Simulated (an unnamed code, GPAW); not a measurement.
# A Ga chain with an S atom bridging one bond: relaxation, then transmission at several levels, part 4 of 4

How well does a Ga chain with an S atom bridging one bond conduct once its atoms have relaxed, and how much do cheaper levels lose?

GPAW 26.7.0 and the unnamed code; unnamed-code plane waves; relaxation of the junction with the lead ends held; PAW set soft_1 (the session's first sound run).

So far, transmission at the Fermi level (one spin): step 3 (plane-wave reference (PBE)) 1.01; step 5 (single-zeta polarised basis, PBE, GPAW) 1.02; step 6 (minimal basis, PBE, GPAW) 1.02; step 7 (RPBE in the dzp basis: xc = "RPBE") 1.01; step 8 (without the relaxation: geometry = "as built", PBE, GPAW) 1.06.

### Step 11. Smearing 0.01: width = 0.01

Smearing helps the SCF of a metal converge, but it blurs occupations at band edges near the Fermi level.

This step: GPAW LCAO, PAW setups; Landauer transmission from Green's functions with principal layers (ASE), zero bias (GPAW 26.7.0).

Contents of run.py:

```python
import json
import numpy as np
from ase import Atoms
from ase.transport.calculators import TransportCalculator
from gpaw import GPAW, FermiDirac
from gpaw.lcao.tools import get_lcao_hamiltonian
from scipy.linalg import eigh

# The junction with lead layers at both ends, along the third cell vector
device = Atoms(
    ['Ga', 'Ga', 'Ga', 'Ga', 'Ga', 'Ga', 'S', 'Ga', 'Ga', 'Ga', 'Ga', 'Ga', 'Ga'],
    positions=[
        [4.50000, 4.50000, 1.27500],
        [4.50000, 4.50000, 3.82500],
        [4.50000, 4.50000, 6.37500],
        [4.50000, 4.50000, 8.92500],
        [5.69233, 4.31904, 11.35168],
        [4.96539, 4.40584, 14.02308],
        [6.81824, 4.34960, 15.39892],
        [4.96517, 4.41425, 16.77361],
        [5.70428, 4.35724, 19.44683],
        [4.50000, 4.50000, 21.87500],
        [4.50000, 4.50000, 24.42500],
        [4.50000, 4.50000, 26.97500],
        [4.50000, 4.50000, 29.52500]],
    cell=[[9.0, 0.0, 0.0], [0.0, 9.0, 0.0], [0.0, 0.0, 30.8]],
    pbc=True)

# One principal layer of the lead: the first 3 atoms of the device
lead = Atoms(
    ['Ga', 'Ga', 'Ga'],
    positions=[
        [4.50000, 4.50000, 1.27500],
        [4.50000, 4.50000, 3.82500],
        [4.50000, 4.50000, 6.37500]],
    cell=[[9.0, 0.0, 0.0], [0.0, 9.0, 0.0], [0.0, 0.0, 7.65]],
    pbc=True)

settings = dict(mode='lcao', basis='dzp', xc='PBE', h=0.2,
                occupations=FermiDirac(0.01), maxiter=250,
                mixer=dict(beta=0.1, nmaxold=8, weight=100.0),
                convergence=dict(density=0.0001))
energies = np.arange(-2, 2 + 1e-9, 0.025)
eta = 0.0001
n1, n2 = 1, 1
# k and -k transmit alike, so half of the mesh across the current serves
mesh = [(i, j) for i in range(n1) for j in range(n2) if (i, j) <= (-i % n1, -j % n2)]
weights = np.array([1 if (i, j) == (-i % n1, -j % n2) else 2 for i, j in mesh]) / (n1 * n2)

# [... helper functions left out ...]
fermi_lead = ground_state(lead, (1, 1, 15), 'lead.txt')
fermi_device = ground_state(device, (1, 1, 3), 'device.txt')
# [... loop over the mesh left out, but for ...]
        # Shift the lead onto the potential of the device's first layer
        shift = ((H[:, 0, 0] - H0[:, 0, 0]) / S0[0, 0]).real.mean()
# [...]
kT = 8.617333e-5 * 300
bias = [0.1, 0.2, 0.5, 1.0, 1.5, 2.0]
# [... integrals and printing left out ...]
```

Command:

```bash
OMP_NUM_THREADS=1 OPENBLAS_NUM_THREADS=1 python run.py
```

What it wrote:

```text
basis functions: device 169, principal layer 39
Fermi level: lead -2.8953 eV, device -2.7923 eV; lead shifted by -0.0920 eV
largest coupling past the next layer 6.05e-05 eV, largest misfit of the first layer 0.084 eV
  E-E_F (eV)   T (one spin)  [channel counts left out]
    -2.000    2.9742e-01
    -1.975    3.1226e-01
    -1.950    3.2868e-01
    -1.925    3.4690e-01
    -1.900    3.6714e-01
    -1.875    3.8963e-01
    -1.850    4.1462e-01
    -1.825    4.4231e-01
    -1.800    4.7287e-01
    -1.775    5.0637e-01
    -1.750    5.4271e-01
    -1.725    5.8153e-01
    -1.700    6.2205e-01
    -1.675    6.6297e-01
    -1.650    7.0227e-01
    -1.625    7.3700e-01
[...]
1.825    1.2879e+00
     1.850    1.3125e+00
     1.875    1.3397e+00
     1.900    1.3697e+00
     1.925    1.4027e+00
     1.950    1.4385e+00
     1.975    1.4772e+00
     2.000    1.5184e+00
conductance at 300 K: 1.0154 G0 a cell; thermopower -0.6835 uV/K
current from the zero-bias T(E) at 0.1 V: 7.8647 uA
current from the zero-bias T(E) at 0.2 V: 15.714 uA
current from the zero-bias T(E) at 0.5 V: 38.491 uA
current from the zero-bias T(E) at 1.0 V: 64.75 uA
current from the zero-bias T(E) at 1.5 V: 86.478 uA
current from the zero-bias T(E) at 2.0 V: 107.13 uA
```

This step gave:

* conductance: 1.015 G₀
* largest coupling past the next principal layer: 6.05e-5 eV
* largest misfit of the first principal layer: 0.08439 eV
* shift that aligns the lead: -0.09202 eV
* transmission at the Fermi level (one spin): 1.017

One spin. Transmission, zone mean against energy, zero at the Fermi level:

```csv
energy (eV),"transmission, zone mean"
-2.0000,0.297
-1.7500,0.543
-1.5750,0.768
-1.5000,3.5e-5
-1.4500,0.312
-1.2500,0.0112
-1.0000,0.0242
-0.7500,0.0621
-0.5000,0.139
-0.2500,0.826
0.0000,1.02
0.2500,1.02
0.5000,1.03
0.7500,1.02
1.0000,1.03
1.2500,1.05
1.5000,1.11
1.7500,1.23
2.0000,1.52
```

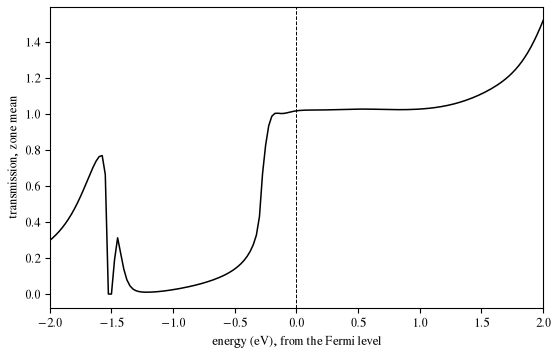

Transmission, zone mean, plotted against energy.

Not self-consistent under bias; the bias window is split evenly. Table of current through one cell, from the zero-bias transmission by bias:

```csv
bias (V),"current through one cell, from the zero-bias transmission (μA)"
0.100,7.86
0.200,15.7
0.500,38.5
1.000,64.8
1.500,86.5
2.000,107
```

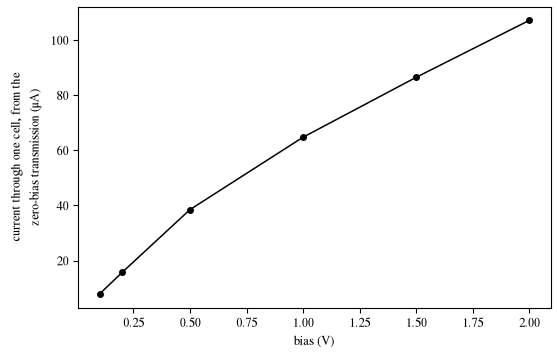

Current through one cell, from the zero-bias transmission, plotted against bias.

The transmission of the three most open eigenchannels by energy, zero at the Fermi level:

```csv
energy (eV),channel 1,channel 2,channel 3
-2.000,0.297,5.8e-12,0
-1.500,3.5e-5,7.0e-12,0
-1.000,0.0242,6.3e-12,0
-0.500,0.139,4.4e-12,0
0.000,0.989,0.0233,0.00449
0.500,0.996,0.0180,0.0127
1.000,0.983,0.0421,0.00184
1.500,0.994,0.0826,0.0342
2.000,0.975,0.480,0.0633
```

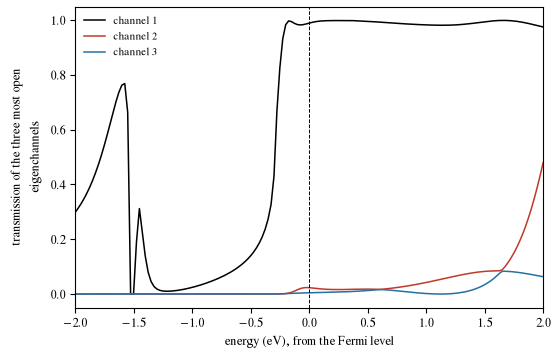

Transmission of the three most open eigenchannels, plotted against energy.

The conductance equals that of the dzp run to 0.2 %.

### Step 12. Summary of results

```yaml
conductance: 1.01 G₀
transmission_at_the_fermi_level_mean_of_the_spins: 1.01
thermopower: about 0 (under 1.5 μV/K)
```

**Reading.** In the dzp basis the junction conducts 1.01 G₀ at 300 K, with T = 1.01 a spin at the Fermi level; the sz basis reaches that conductance within 10 %. Relaxation moved atoms by up to 1.2 Å and took the conductance from 1.06 to 1.01 G₀, as a ratio a larger change than the step from dzp to the minimal basis. Plane waves (PBE) give T = 1.01 there. At the Fermi level two eigenchannels carry the current (1.00 and 0.014). Measured against the first run (pw-pbe), the nearest curve is that of dzp (r.m.s. 0.075) and the farthest that of asbuilt (0.30). Wall time: 68 s (pw-pbe), on a shared host; the plane-wave run used 4 threads. The leads kept an estimated spacing and the cell its length, so the junction may be under some tension or compression. An evenly spaced straight chain is an idealisation: free chains tend to dimerise, zigzag or, where a band edge lies near the Fermi level, turn magnetic. The currents use the zero-bias T(E) throughout, which holds only while the bias is small against the distance to the nearest feature.

[Logs are printed without paths, hosts, clocks, repeated set-up lines and the standing remarks that a program may print on its own settings, such as how far it seeks lower states.]

[Hosts, paths, dates, database ids (printed as entryN), source tags and the programs' standing remarks are cut or masked in the printed files.]
